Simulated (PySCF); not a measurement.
# C$_{4}$H$_{7}$FN$_{2}$Si (SMILES FCc1cncn1[SiH3]): what the fields show

```csv
atom,x (Å),y (Å),z (Å)
F,-0.9561,-2.0599,-0.5176
C,-1.3728,-1.1601,0.4501
C,-0.8266,0.1868,0.1735
C,-1.4158,1.4277,0.1439
N,-0.4829,2.3960,-0.1014
C,0.6483,1.7571,-0.2331
N,0.5219,0.4001,-0.0670
Si,1.7942,-0.8213,-0.3516
H,-2.4726,-1.1221,0.4603
H,-1.0266,-1.5545,1.4221
H,-2.4684,1.6655,0.2987
H,1.6123,2.2180,-0.4542
H,3.0686,-0.0633,-0.2165
H,1.6842,-1.4070,-1.7126
H,1.6894,-1.8676,0.6985
```

Geometry: PBE0-D3(BJ)/def2-SVP.

All numbers below come from PySCF, PBE0/pcSseg-1, SCF density, gas phase, non-relativistic.

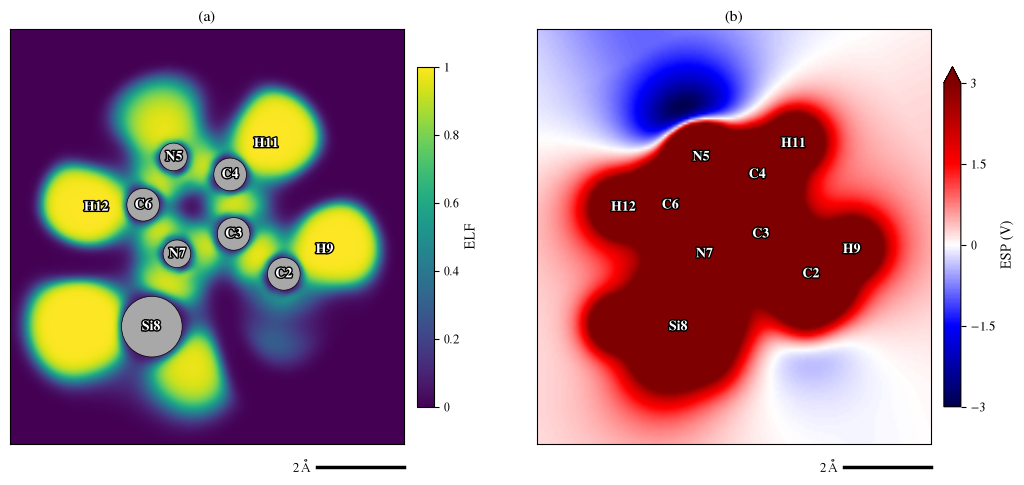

Figure 1. (a) ELF; (b) electrostatic potential on the plane of atoms C3, C4 and H11. Grey discs cover the atomic cores in the ELF map.

Interpret the plot.

Answer.
- Atoms in the plane: C, N, Si and H.
- C–N (1.31 Å): the ELF peaks at about 0.90 between the atoms (a covalent bond).
- C–C (1.37 Å): the ELF peaks at about 0.95 between the atoms (a covalent bond).
- Si–N (1.79 Å): the ELF peaks at about 0.95 between the atoms, as expected for a polar covalent bond.
- C–H (1.09 Å): the ELF climbs to about 1 towards the hydrogen, as it does in any bond to H; a covalent bond by its length.
- C–N (1.37 Å): the ELF peaks at about 0.90 between the atoms, as expected for localised, covalent bonding.
- The ELF also peaks beside N5, away from the bonds: lone-pair regions.
- In this plane, outside the dense part of the molecule, the potential is most negative (−3.0 V) near N5.

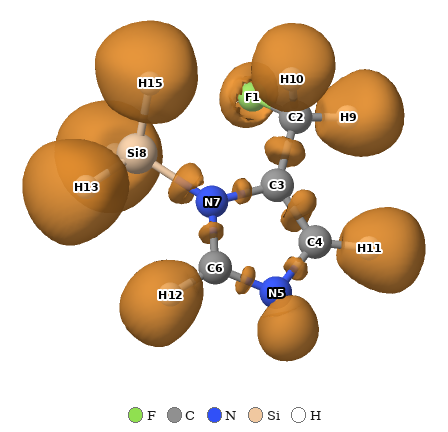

Figure 2. Isosurface of the electron localisation function at 0.85 (orange), seen at a tilt. Core shells and regions of very low density are left out.

What do the ELF domains correspond to?

Answer. The surface consists of two regions between bonded C–C atoms (shared pairs), four regions between bonded C–N atoms (shared pairs), one region between bonded N–Si atoms (shared pairs), seven regions around hydrogen nuclei, one lobe on N, pointing away from the bonds (lone pairs) and one region wrapped around F (its lone pairs, merged into a ring or cap).

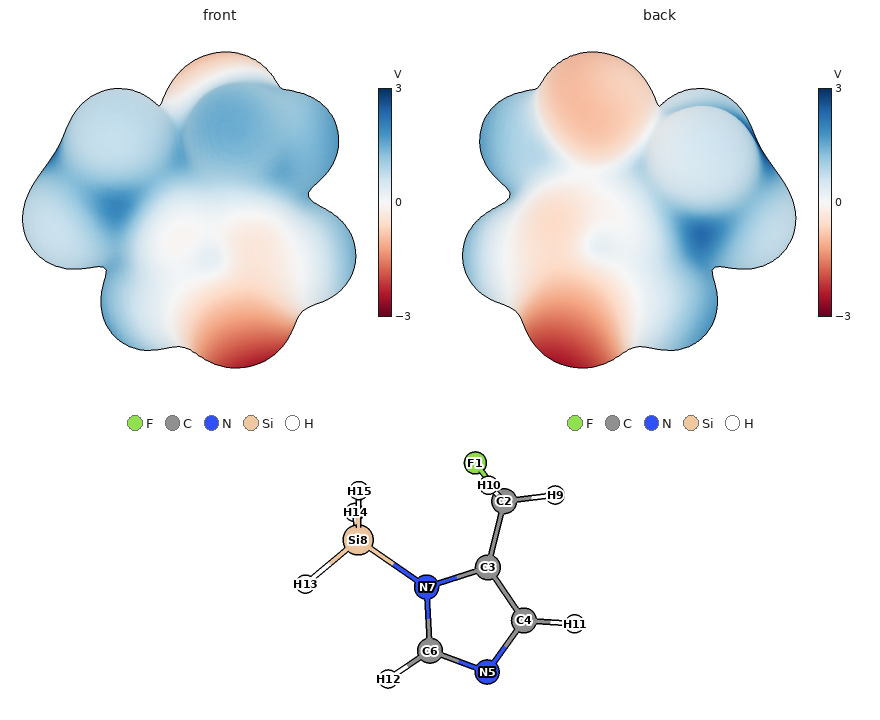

Figure 3. The molecular electrostatic potential painted on the density surface at 0.004 e/bohr³, seen from the front and from behind; red is negative and blue positive. The bare structure is drawn below in the same view.

Describe the electrostatic potential map.

Answer. The most negative region (about −2.4 V, or −55 kcal/mol for a unit charge) lies over N5, the most positive (about +2.5 V, or +58 kcal/mol for a unit charge) over Si8. N5 is a likely acceptor of a hydrogen bond.

How polar is the molecule by this calculation?

Answer. Its dipole moment is 2.51 D.

The PBE0/pcSseg-1 NMR shielding run behind this (15 atoms in its input) took 42 s on one thread of Intel Xeon Platinum 8259CL, with a peak memory of 0.85 GiB. The host was shared with other jobs.
